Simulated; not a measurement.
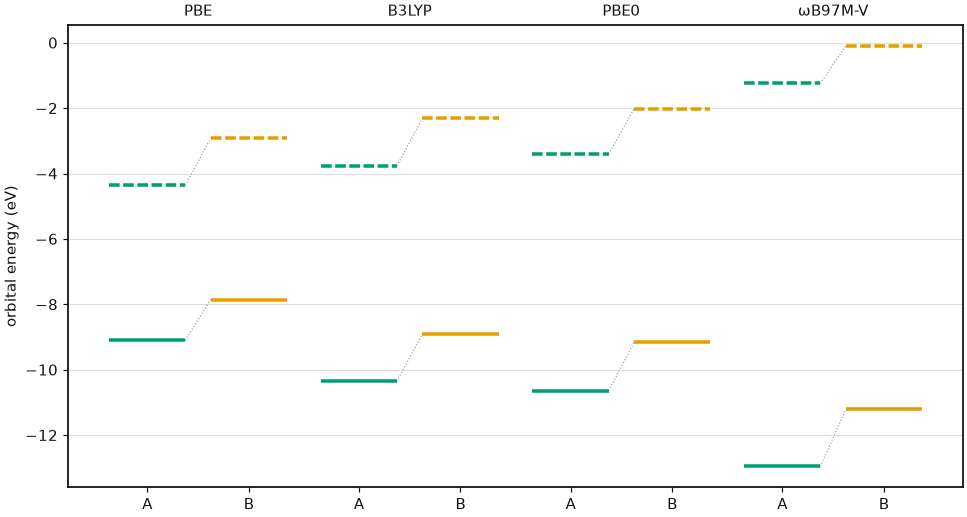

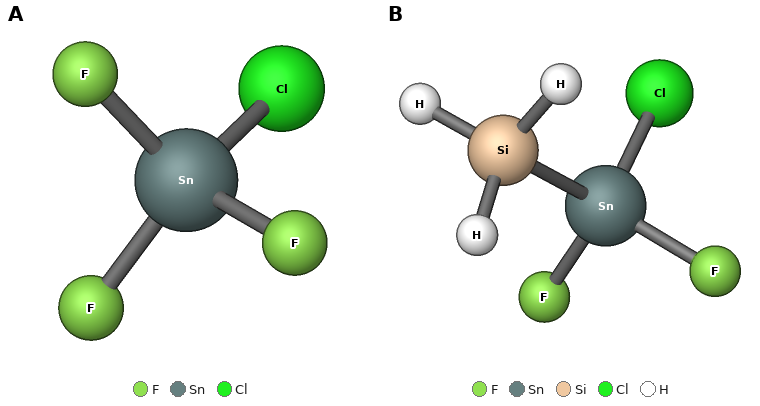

One change: A, SnClF₃ (SMILES [F][Sn]([F])([F])[Cl]), becomes B, SnSiH₃ClF₂ (SMILES [F][Sn]([F])([SiH3])[Cl]). F on Sn is replaced by SiH₃. HOMO (solid) and LUMO (dashed) computed in def2-TZVPP at PBE0-D4/def2-TZVP geometries, both minima by their frequencies, gas phase.

Q: What does the change do to HOMO and LUMO?

A: PBE: the HOMO rises by 1.24 eV, the LUMO rises by 1.44 eV, and the separation goes from 4.73 to 4.93 eV. B3LYP: the HOMO rises by 1.43 eV, the LUMO rises by 1.45 eV, and the separation goes from 6.58 to 6.60 eV. PBE0: the HOMO rises by 1.48 eV, the LUMO rises by 1.38 eV, and the separation goes from 7.24 to 7.14 eV. ωB97M-V: the HOMO rises by 1.75 eV, the LUMO rises by 1.15 eV, and the separation goes from 11.72 to 11.12 eV.

Q: Do the functionals agree on the effect?

A: They agree on the direction for both levels; the HOMO shift lies between 1.24 and 1.75 eV and the LUMO shift between 1.15 and 1.45 eV, while the separations themselves differ by up to 7.0 eV between functionals.

Caveats: core potentials past krypton; spin-orbit coupling is left out, and with Sn it can shift these values.
